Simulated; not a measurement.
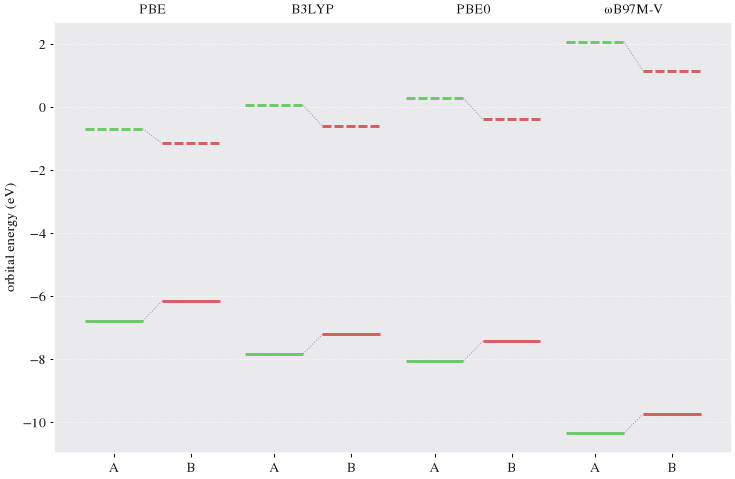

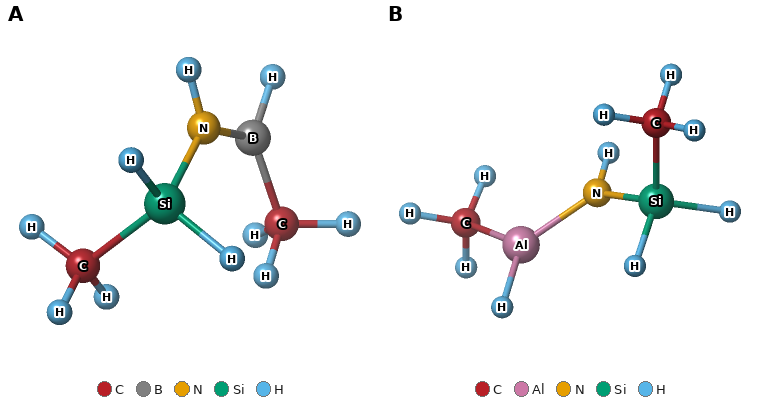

One change: A, C₂H₁₀BNSi (SMILES CBN[SiH2]C), becomes B, C₂H₁₀AlNSi (SMILES [CH3][AlH][NH][SiH2]C). CH₄B (bound through B) on N is replaced by CH₄Al (bound through Al). HOMO (solid) and LUMO (dashed) computed in def2-TZVPP at PBE0-D4/def2-TZVP geometries, both minima by their frequencies, gas phase. Empty levels above zero depend strongly on the basis.

**What does the change do to HOMO and LUMO?**

PBE: the HOMO rises by 0.62 eV, the LUMO falls by 0.46 eV, and the separation goes from 6.09 to 5.00 eV. B3LYP: the HOMO rises by 0.62 eV, the LUMO falls by 0.65 eV, and the separation goes from 7.88 to 6.61 eV. PBE0: the HOMO rises by 0.62 eV, the LUMO falls by 0.66 eV, and the separation goes from 8.33 to 7.04 eV. ωB97M-V: the HOMO rises by 0.61 eV, the LUMO falls by 0.93 eV, and the separation goes from 12.42 to 10.88 eV.

**Do the functionals agree on the effect?**

They agree on the direction for both levels; the HOMO shift lies between 0.61 and 0.62 eV and the LUMO shift between −0.93 and −0.46 eV, while the separations themselves differ by up to 6.3 eV between functionals.

Known limits of this run: one conformer of each flexible molecule.
